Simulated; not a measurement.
# Offsets and T(E) for GaN/AlN, part 2 of 6

Wanted: offsets, T(E) and decay with thickness for GaN/AlN. The lead is GaN zinc blende(001) and the layer set into it AlN zinc blende(001), on a common net of side 3.217 Å (+0.0 % and +3.4 % against typed lattice constants near PBE's). Layer spacings come from each crystal relaxed along the normal on that net, and the joins take bond lengths estimated from both crystals. The first steps treat the bulk crystals alone. A measured valence offset exists (0.60 eV, GaN higher) and is compared at the end.

PBE DFT, plane waves, PAW files (the session's first sound run).

So far. Step 3 (Band edges, strain 0, crystal GaN zinc blende(001)): The searched edges give 1.54 eV, as on the mesh.

### Step 4. Relaxing along the normal, strain 0.0341, crystal AlN zinc blende(001)

System of this step: AlN. The structure is tetragonal, space group I-4m2 (No. 119). Conventional cell: a = 3.217 Å, b = 3.217 Å, c = 4.295 Å, α = 90.00°, β = 90.00°, γ = 90.00°. Nearest to Al lie 4 N at 1.93 Å. Nearest to N lie 4 Al at 1.93 Å. Farther neighbours and most contacts between anions are not listed.

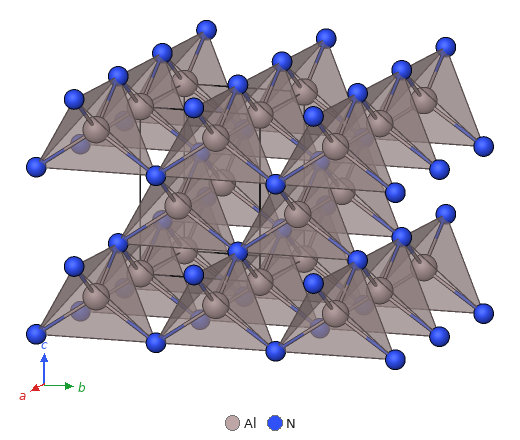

The cell of this step (aluminium light grey, nitrogen blue). 2×2×1 cells are drawn. Some periodic images of atoms are drawn too.

The crystal is held to the common net and relaxed along the normal.

Input file input.yaml:

```yaml
crystal:
  lattice:
    - [3.2173358544, 0.0, 0.0]
    - [0.0, 3.2173358544, 0.0]
    - [0.0, 0.0, 4.295]
  atoms:
    - { symbol: Al, position: [0.0, 0.0, 0.0] }
    - { symbol: "N", position: [0.5, 0.0, 0.25] }
    - { symbol: Al, position: [0.5, 0.5, 0.5] }
    - { symbol: "N", position: [0.0, 0.5, 0.75] }
kpoints:
  mp_grid: { grid: [8, 8, 6] }
scf:
  occupations: { method: fixed }
  max_iter: 120
hamiltonian:
  xc: pbe
output: {}
relax:
  f_tol: 0.01
  max_steps: 40
  cell: { fix: [a, b, angles] }
```

Run with:

```sh
$ dft run input.yaml --threads 8 --pin off --max-ram 20480MiB --backend cpu --events-out ev --progress --plain --runs-dir out
```

Numbers of over 12 decimals in the logs are rounded to 6 here.

The program printed:

```text
[...]
Crystal: 4 atoms, lattice volume = 44.459 Å³
Basis set: ecut = 420 eV, 855 PW (Γ), exchange–correlation on 48×48×60 points (8 copies of the dense FFT grid, shifted against one another)
Bands: 12, of which v1, the nominal top of the filled ones, is band 8 counted from 1 (7 counted from 0)
Symmetry: 16 space group operations
[...]
k-points: 60 of 384 (time reversal used)
[...]
SCF iter   1: F=—  HF=-1848.342754 eV  |F-HF|=—  |Δ(HF+E_count)|=         —  Δρ=6.87e-4  dr2=9.47e-5  ethr=1.77e-3  ⟨swp⟩=4.9  Hψ=3953  notcnv=0  defer=77
[...]
SCF iter   6: F=-1848.343164 eV  HF=-1848.343164 eV  |F-HF|=6.43e-11  |Δ(HF+E_count)|=   9.26e-9  Δρ=5.88e-7  dr2=5.96e-11  ethr=1.85e-10  ⟨swp⟩=1.9  Hψ=2377  notcnv=0
SCF 1 converged in 6 iterations: F = -1848.343164 eV  dr2 = 5.96e-11
[...]
relax step   1: F+E_penalty+E_count = -1848.34316355 eV  Δ(F+E_penalty+E_count) = +0.000e0 eV  max|allowed force component| = 6.939e-17 eV/Å  Δτ_max = 0.0000 Å  P = -7.476 GPa  Ω = 44.459 Å³  fix = [a, b, alpha, beta, gamma]  reactions: a -9.687, b -9.687 GPa  (6 SCF iters, dr2 threshold 1.00e-7 eV, accepted)
Crystal: 4 atoms, lattice volume = 44.125 Å³
Basis set: ecut = 420 eV, 847 PW (Γ), exchange–correlation on 48×48×60 points (8 copies of the dense FFT grid, shifted against one another)
[...]
SCF iter   4: F=-1848.348773 eV  HF=-1848.348773 eV  |F-HF|=1.18e-7  |Δ(HF+E_count)|=   2.58e-6  Δρ=2.53e-5  dr2=1.54e-7  ethr=2.50e-9  ⟨swp⟩=2.4  Hψ=2556  notcnv=0
SCF 2 converged in 4 iterations: F = -1848.348773 eV  dr2 = 1.54e-7
relax step   2: F+E_penalty+E_count = -1848.34877292 eV  Δ(F+E_penalty+E_count) = -5.609e-3 eV  max|allowed force component| = 1.856e-16 eV/Å  Δτ_max = 0.0000 Å  P = -6.262 GPa  Ω = 44.125 Å³  energy of the carried Pulay correction = +9.955e-4 eV  fix = [a, b, alpha, beta, gamma]  reactions: a -8.705, b -8.705 GPa  (4 SCF iters, dr2 threshold 4.00e-7 eV, accepted)
Crystal: 4 atoms, lattice volume = 43.852 Å³
[...]
SCF iter   4: F=-1848.350767 eV  HF=-1848.350767 eV  |F-HF|=9.13e-8  |Δ(HF+E_count)|=   2.33e-6  Δρ=2.20e-5  dr2=1.18e-7  ethr=2.50e-9  ⟨swp⟩=2.2  Hψ=2537  notcnv=0
SCF 3 converged in 4 iterations: F = -1848.350767 eV  dr2 = 1.18e-7
[...]
relax step   3: F+E_penalty+E_count = -1848.35076725 eV  Δ(F+E_penalty+E_count) = -1.994e-3 eV  max|allowed force component| = 1.769e-16 eV/Å  Δτ_max = 0.0000 Å  P = -5.244 GPa  Ω = 43.852 Å³  energy of the carried Pulay correction = +1.815e-3 eV  fix = [a, b, alpha, beta, gamma]  reactions: a -7.864, b -7.864 GPa  (4 SCF iters, dr2 threshold 4.00e-7 eV, accepted)
[...]
relax step   4: F+E_penalty+E_count = -1848.34920150 eV  Δ(F+E_penalty+E_count) = +1.566e-3 eV  max|allowed force component| = 1.639e-16 eV/Å  Δτ_max = 0.0000 Å  P = -5.307 GPa  Ω = 43.852 Å³  fix = [a, b, alpha, beta, gamma]  reactions: a -7.904, b -7.904 GPa  stress off target by 1.13e-1 GPa on what of the cell is left free  SCF on the basis re-selected at this cell (its energy is not comparable with the rows above)  (5 SCF iters)
[...]
relax step   5: F+E_penalty+E_count = -1848.34927690 eV  Δ(F+E_penalty+E_count) = -7.541e-5 eV  max|allowed force component| = 1.492e-16 eV/Å  Δτ_max = 0.0000 Å  P = -5.223 GPa  Ω = 43.830 Å³  energy of the carried Pulay correction = +6.744e-5 eV  fix = [a, b, alpha, beta, gamma]  reactions: a -7.834, b -7.834 GPa  (4 SCF iters, dr2 threshold 3.20e-8 eV, accepted)
[...]
SCF iter   4: F=-1848.349180 eV  HF=-1848.349180 eV  |F-HF|=5.25e-11  |Δ(HF+E_count)|=  8.36e-10  Δρ=4.49e-7  dr2=2.24e-11  ethr=1.00e-12  ⟨swp⟩=2.7  Hψ=2650  notcnv=0
SCF 6 converged in 4 iterations: F = -1848.349180 eV  dr2 = 2.24e-11
relax step   6: F+E_penalty+E_count = -1848.34917963 eV  Δ(F+E_penalty+E_count) = +9.727e-5 eV  max|allowed force component| = 1.110e-16 eV/Å  Δτ_max = 0.0000 Å  P = -5.224 GPa  Ω = 43.830 Å³  fix = [a, b, alpha, beta, gamma]  reactions: a -7.835, b -7.835 GPa  stress off target by 4.13e-3 GPa on what of the cell is left free  SCF on the basis re-selected at this cell (its energy is not comparable with the rows above)  (4 SCF iters)
[...]
SCF converged after 4 iterations
Free energy (F): -1848.349180 eV
[...]
Internal energy: -1848.349180 eV  (E = F + TS)
E sigma→0 (E₀):  -1848.349180 eV
Fermi energy:    6.645641 eV
[...]
--- Stress (GPa, compression-positive) ---
       -7.834626       0.000000      -0.000000
        0.000000      -7.834626       0.000000
       -0.000000       0.000000      -0.004125
  P = ⅓ Tr σ = -5.2245 GPa (-52.245 kbar)
--- Relaxed structure (4 steps of the walk, 4 accepted, 2 SCFs on fresh bases) ---
[...]
cell:  # Å, volume = 43.8296 Å³
    - [3.2173358544, 0.0, 0]
    - [0.0, 3.2173358544, 0]
    - [0, 0, 4.234234]
  atoms:
    - { symbol: Al, position: [0, 0, 0] }
    - { symbol: N, position: [0.500000, 0, 0.25] }
    - { symbol: Al, position: [0.500000, 0.500000, 0.5] }
    - { symbol: N, position: [0, 0.500000, 0.750000] }
```

It took 1.9 s on 8 threads of Arm Neoverse V2, shared host; peak memory 0.38 GiB.

The steps of the relaxation:

```tsv
step	energy less that of the first step (eV)	largest force component (eV/Å)	pressure (GPa)	volume (Å³)
1	0.0000	0.0000	-7.48	44.46
2	-0.0056	0.0000	-6.26	44.12
3	-0.0076	0.0000	-5.24	43.85
4*	-0.0060	0.0000	-5.31	43.85
5	-0.0061	0.0000	-5.22	43.83
6*	-0.0060	0.0000	-5.22	43.83
```

Relaxation steps marked * repeat the geometry before them on a plane-wave basis chosen anew for their cell, so energy and pressure can jump there.

Forces are held to the 16 operations that the run works with; a distortion that breaks them can't arise in this run.

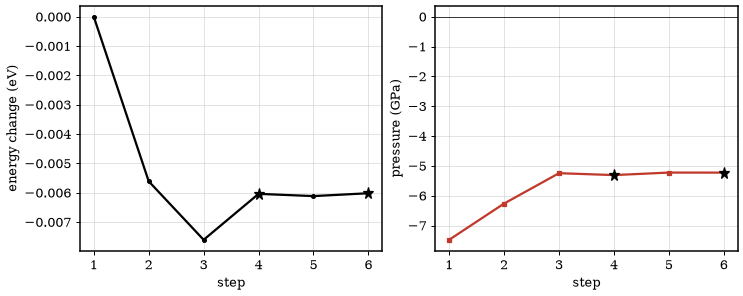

Energy and pressure along the relaxation. Stars mark steps on a basis chosen anew.

```tsv
conventional cell, symmetrised	before	after	change
a (Å)	3.217	3.217	+0.0 %
b (Å)	3.217	3.217	+0.0 %
c (Å)	4.295	4.234	-1.4 %
volume (Å³/atom)	11.11	10.96	-1.4 %
```

Final coordinates:

```xyz
4
Lattice="3.2173 0.0000 0.0000 0.0000 3.2173 0.0000 0.0000 0.0000 4.2342" Properties=species:S:1:pos:R:3 pbc="T T T"
Al    0.0000    0.0000    0.0000
N     1.6087    0.0000    1.0586
Al    1.6087    1.6087    2.1171
N     0.0000    1.6087    3.1757
```

This step gave:

```
free energy  : -1848.3492 eV
Fermi energy : 6.646 eV
pressure     : -5.224 GPa
```

### Step 5. Band edges, strain 0.0341, crystal AlN zinc blende(001)

The band edges of the next crystal.

Changes to input.yaml since step 4:

```diff
@@ -4,3 +4,3 @@
     - [0.0, 3.2173358544, 0.0]
-    - [0.0, 0.0, 4.295]
+    - [0.0, 0.0, 4.2342344535]
   atoms:
@@ -12,2 +12,3 @@
   mp_grid: { grid: [8, 8, 6] }
+  band_path: { path: [VBM, CBM], npoints: 24 }
 scf:
@@ -17,6 +18,7 @@
   xc: pbe
-output: {}
-relax:
-  f_tol: 0.01
-  max_steps: 40
-  cell: { fix: [a, b, angles] }
+output:
+  eigenvalues: true
+checkpoint:
+  write: AlN.run
+  compress: false
+  write_wavefunctions: false
```

The program printed:

```text
[...]
Crystal: 4 atoms, lattice volume = 43.830 Å³
Basis set: ecut = 420 eV, 847 PW (Γ)
Bands: 12, of which v1, the nominal top of the filled ones, is band 8 counted from 1 (7 counted from 0)
Symmetry: 16 space group operations
[...]
k-points: 60 of 384 (time reversal used)
[...]
SCF iter   1: F=—  HF=-1848.348816 eV  |F-HF|=—  |Δ(HF+E_count)|=         —  Δρ=7.27e-4  dr2=1.15e-4  ethr=1.77e-3  ⟨swp⟩=4.8  Hψ=3958  notcnv=0  defer=81
[...]
SCF iter   6: F=-1848.349136 eV  HF=-1848.349136 eV  |F-HF|=1.61e-10  |Δ(HF+E_count)|=   8.48e-9  Δρ=9.41e-7  dr2=1.47e-10  ethr=5.05e-11  ⟨swp⟩=3.4  Hψ=3857  notcnv=0
SCF 1 converged in 6 iterations: F = -1848.349136 eV  dr2 = 1.47e-10
[...]
SCF converged after 6 iterations
Free energy (F): -1848.349136 eV
[...]
Internal energy: -1848.349136 eV  (E = F + TS)
E sigma→0 (E₀):  -1848.349136 eV
Fermi energy:    6.645673 eV
[...]
--- Band table (eV; the first three rows and the last of 60) ---
  k-point 0: bands = [... 4 lower, 4.3831, 6.3883, 6.3883, 6.6457, 9.6085, 10.1947, 14.0354, 18.5068]
  k-point 1: bands = [... 4 lower, 4.4945, 5.9933, 6.2233, 6.2233, 10.0949, 10.9211, 14.2464, 17.9810]
  k-point 2: bands = [... 4 lower, 4.8120, 4.8273, 5.8022, 5.8022, 11.3144, 12.1143, 14.8637, 16.8759]
  k-point 59: bands = [... 4 lower, 3.1545, 3.1545, 3.8489, 3.8489, 12.8873, 12.8873, 17.5258, 17.5258]
```

Wall time 1.1 s (8 threads); peak memory 0.35 GiB.

This step gave:

| Item | Value |
| --- | --- |
| free energy | -1848.3491 eV |
| gap on the k-mesh | 2.963 eV |
| gap on path | 2.963 eV, by band count; negative where bands overlap |

Levels at VBM (eV): -4.48, -2.26, -2.26, -0.26, -0.26, 0.00, 2.96, 3.55, 7.39.

The searched edges give 2.96 eV, as on the mesh.

### Step 6. T(E) of the stack, stack GaN 16 / AlN 2, barrier thickness 2.17 Å

This step: PBE DFT, plane waves, PAW files; ballistic transmission by layer matching, the first crystal as both leads.

System of this step: GaN (16) / AlN (2). The cell holds 18 atoms: 8 Ga, 9 N and 1 Al. Its edges and angles: a = 3.217 Å, b = 3.217 Å, c = 20.433 Å, α = 85.5°, β = 85.5°, γ = 90.0°. Regions: 0: GaN, 16 atoms (8 Ga and 8 N); 1: AlN, 2 atoms (1 Al and 1 N). The structure's axis is c.

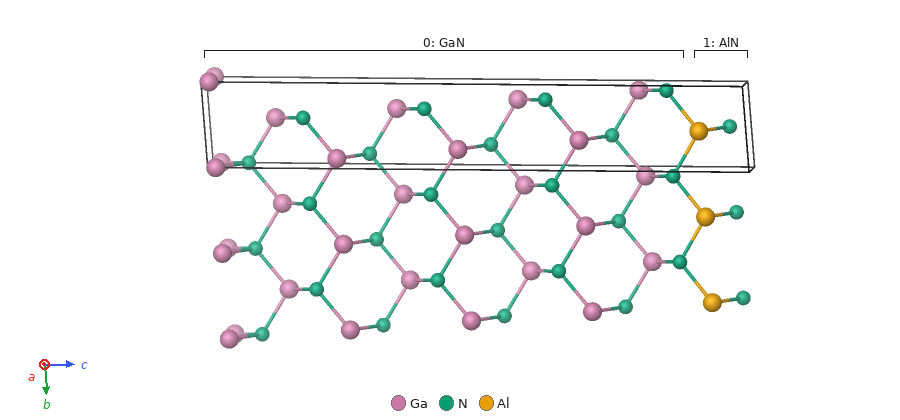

The cell of this step (gallium pink, nitrogen teal, aluminium orange). Bonds to atoms that aren't drawn are left out. 1×3×1 cells are drawn. Some periodic images of atoms are drawn too.

The layer is set into the first crystal, whose middle serves as both leads. T(E) is solved over a window about the lead's gap, at the wavevectors (0, 0).

Input file input.yaml:

```yaml
crystal:
  lattice:
    - [3.2173358544, 0.0, 0.0]
    - [0.0, 3.2173358544, 0.0]
    - [1.6086679272, 1.6086679272, 20.3056333554]
  atoms:
    - { symbol: Ga, position: [0.0, 0.0, 0.0] }
    - { symbol: "N", position: [0.4720095909, -0.0279904091, 0.0559808182] }
    - { symbol: Ga, position: [0.4440191818, 0.4440191818, 0.1119616364] }
    - { symbol: "N", position: [-0.0839712273, 0.4160287727, 0.1679424546] }
    - { symbol: Ga, position: [-0.1119616364, -0.1119616364, 0.2239232729] }
    - { symbol: "N", position: [0.3600479545, -0.1399520455, 0.2799040911] }
    - { symbol: Ga, position: [0.3320575454, 0.3320575454, 0.3358849093] }
    - { symbol: "N", position: [-0.1959328638, 0.3040671362, 0.3918657275] }
    - { symbol: Ga, position: [-0.2239232729, -0.2239232729, 0.4478465457] }
    - { symbol: "N", position: [0.248086318, -0.251913682, 0.5038273639] }
    - { symbol: Ga, position: [0.2200959089, 0.2200959089, 0.5598081821] }
    - { symbol: "N", position: [-0.3078945002, 0.1921054998, 0.6157890004] }
    - { symbol: Ga, position: [-0.3358849093, -0.3358849093, 0.6717698186] }
    - { symbol: "N", position: [0.1361246816, -0.3638753184, 0.7277506368] }
    - { symbol: Ga, position: [0.1081342725, 0.1081342725, 0.783731455] }
    - { symbol: "N", position: [-0.4198561366, 0.0801438634, 0.8397122732] }
    - { symbol: Al, position: [-0.446676868, -0.446676868, 0.8933537361] }
    - { symbol: "N", position: [0.0272574931, -0.4727425069, 0.9454850139] }
kpoints:
  mp_grid: { grid: [8, 8, 1] }
scf:
  occupations: { method: fixed }
  max_iter: 120
hamiltonian:
  xc: pbe
output:
  eigenvalues: true
  transmission:
    leads: [[7, 9]]
    kpoints: [[0.0, 0.0]]
    e_range: [-1.5, 3.5]
    de: 0.06
  write_potential: true
  write_density: true
  volumetric_format: npy
```

The program printed:

```text
Warning: crystal.symmetry: narrowed to the stabiliser of the k-point mesh — unitary ops 4 → 1; excluded 3 operations that carry a point of the 8×8×1 mesh (shift [0, 0, 0]) off the mesh (the run samples exactly the mesh kpoints.mp_grid names, as under crystal.symmetry.detect: false, and its converged state has the mesh's symmetry, not the crystal's; ε∞, the Born charges and the force constants of a linear response (`dielectric:` by the response, `phonons.method: dfpt`) are averaged over those of the crystal's operations that the state keeps within a tolerance, where `mesh_tensors`, `unaveraged_element` or `gamma_mean_max_change_ev_ang2` stands beside them; [rest of the remark cut]
[...]
Crystal: 18 atoms, lattice volume = 210.189 Å³
Basis set: ecut = 420 eV, 4079 PW (Γ)
Bands: 94, of which v1, the nominal top of the filled ones, is band 76 counted from 1 (75 counted from 0)
Symmetry: 1 space group operations
k-points: 34 of 64 (time reversal used)
[...]
SCF iter   1: F=—  HF=-34267.420711 eV  |F-HF|=—  |Δ(HF+E_count)|=         —  Δρ=8.11e-4  dr2=4.00e-3  ethr=1.77e-3  ⟨swp⟩=4.9  Hψ=9996  notcnv=0  defer=523
[...]
SCF iter   7: F=-34267.422001 eV  HF=-34267.422001 eV  |F-HF|=6.74e-9  |Δ(HF+E_count)|=   2.25e-7  Δρ=3.70e-6  dr2=2.63e-8  ethr=6.58e-11  ⟨swp⟩=11.5  Hψ=12901  notcnv=0
SCF 1 converged in 7 iterations: F = -34267.422001 eV  dr2 = 2.63e-8
[...]
transmission: 3 of 26 steps passed
transmission: 16 of 26 steps passed
transmission: 26 of 26 steps passed
SCF converged after 7 iterations
Free energy (F): -34267.422001 eV
[...]
Internal energy: -34267.422001 eV  (E = F + TS)
E sigma→0 (E₀):  -34267.422001 eV
Fermi energy:    8.981759 eV
[...]
--- Band table (eV; the first three rows and the last of 34) ---
  k-point 0: bands = [... 72 lower, 8.6741, 8.9631, 8.9800, 8.9818, 10.6931, 11.9016, 12.0794, 12.3332, ... 14 higher]
  k-point 1: bands = [... 72 lower, 8.6675, 8.7253, 8.7932, 8.9389, 11.5817, 12.2221, 12.4518, 12.8524, ... 14 higher]
  k-point 2: bands = [... 72 lower, 8.4331, 8.5003, 8.6073, 8.7907, 12.8086, 12.8971, 13.0952, 13.6782, ... 14 higher]
  k-point 33: bands = [... 72 lower, 6.3522, 6.3609, 6.4567, 6.4638, 12.2562, 12.4705, 12.6602, 13.2262, ... 14 higher]
--- Transmission ---
  basis      : 89 plane waves across, 26 finite elements along
  points     : 1, as listed
  energies   : 84 from -1.500000 to 3.480000 eV about the Fermi level, 0.060000 eV apart; the leads are filled to 0.855686 eV, and channels, transmission and decay are at 0.840000 eV
  crystal 0  : Ga1N1, at the sites [7, 9], period 2.2735 Å, over 18.19 Å; its Hamiltonian steps by up to 1.6 meV
    offset         : up to 0.0000 Å between an atom of the period and one for which it stands
    channels       : 0.000000e0 a spin
    conductance    : none, the energies end too early or step too widely for 300 K: set another output.transmission.e_range or a lower de, or, where they end at an eighth of basis.ecutwfc, a higher one
    slowest decay  : 0.1197 /Å at (0.0000, 0.0000)
  junction   : crystal 0 to crystal 0, 9.04 to 27.07 Å
    transmission   : 0.000000e0 a spin
[...]
```

Wall time 9.9 s (8 threads); peak memory 1.3 GiB; 76 s of CPU time.

A gap read on the k-mesh alone can miss the band edges.

Numbers from this step:

```yaml
free_energy: -34267.4220 eV
fermi_energy: 8.982 eV
gap_on_the_k_mesh: 1.711 eV
potential_step_in_the_lower_lead: 1.6 meV
slowest_decay_in_the_lead_at_its_filling_level: 0.1197 Å⁻¹
```

One spin. The transmission, mean over the listed wavevectors by energy, zero at the highest filled level on the SCF mesh:

```tsv
energy (eV)	transmission, mean over the listed wavevectors
-1.5000	2.29
-1.2600	2.23
-1.0200	2.16
-0.7800	2.06
-0.4800	1.87
-0.2400	1.58
0.0000	0.831
0.2400	0
0.4800	0
0.7200	0
1.0200	0
1.2600	0
1.5000	0
1.7400	0.634
1.9800	0.798
2.2200	0.849
2.5200	0.880
2.7600	0.892
2.8800	0.894
3.0000	0.891
3.2400	0.715
```

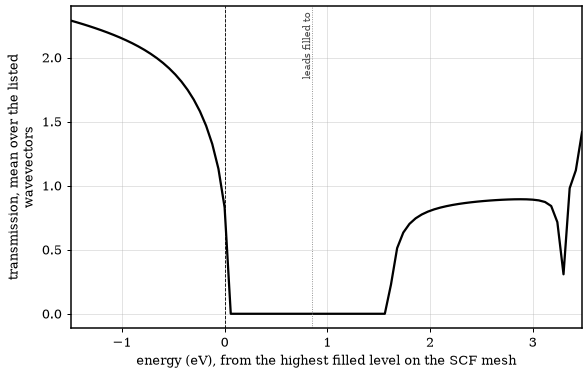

Transmission, mean over the listed wavevectors against energy.

Lower lead, k parallel (0, 0); values up to 1.5 1/Å, a degenerate pair printed once or twice; energies at which all values exceed this have no row. Table of Im kz of the slowest decaying states by energy, zero at the highest filled level on the SCF mesh:

```tsv
energy (eV)	decay 1 (Å⁻¹)	decay 2 (Å⁻¹)	decay 3 (Å⁻¹)	decay 4 (Å⁻¹)
-1.500	0.960	-	-	-
-1.020	0.902	-	-	-
-0.480	0.838	-	-	-
0.000	0.781	-	-	-
0.480	0.107	0.303	0.303	0.723
1.020	0.116	0.434	0.434	0.654
1.500	0.0583	0.509	0.510	0.587
1.980	0.512	0.564	0.564	1.31
2.520	0.408	0.61	0.610	1.22
3.000	0.281	0.640	0.640	1.14
```

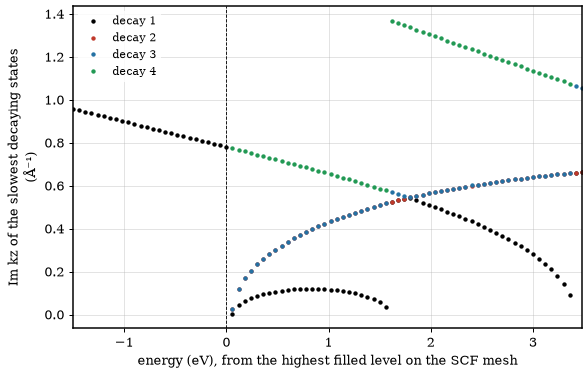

Im kz of the slowest decaying states against energy.

Lower lead, k parallel (0, 0). The Re kz of states that move upwards by energy, zero at the highest filled level on the SCF mesh:

```tsv
energy (eV)	channel 1 (Å⁻¹)	channel 2 (Å⁻¹)	channel 3 (Å⁻¹)
-1.500	-0.734	-0.734	-0.355
-1.020	-0.569	-0.569	-0.269
-0.480	-0.377	-0.377	-0.168
0.000	-0.117	-0.116	-0.0485
0.480	-	-	-
1.020	-	-	-
1.500	-	-	-
1.980	0.133	-	-
2.520	0.235	-	-
3.000	0.319	-	-
```

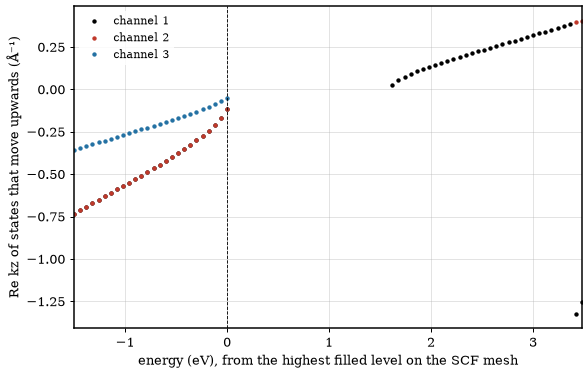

Re kz of states that move upwards, plotted against energy.

At the listed wavevectors the lead's channels close after -0.00 eV and open again at +1.62 eV (grid energies). At +1.82 eV, 0.2 eV over the upper of these grid energies, the mean transmission is 0.72, and at -0.20 eV it is 1.5. In the worse lead the potential repeats within 1.6 meV, which the program lets pass.

[end of part 2 of 6]

[Logs are printed without paths, hosts, clocks, repeated set-up lines and the standing remarks that a program may print on its own settings, such as how far it seeks lower states.]

[Hosts, paths, dates, database ids (printed as entryN), source tags and the programs' standing remarks are cut or masked in the printed files.]
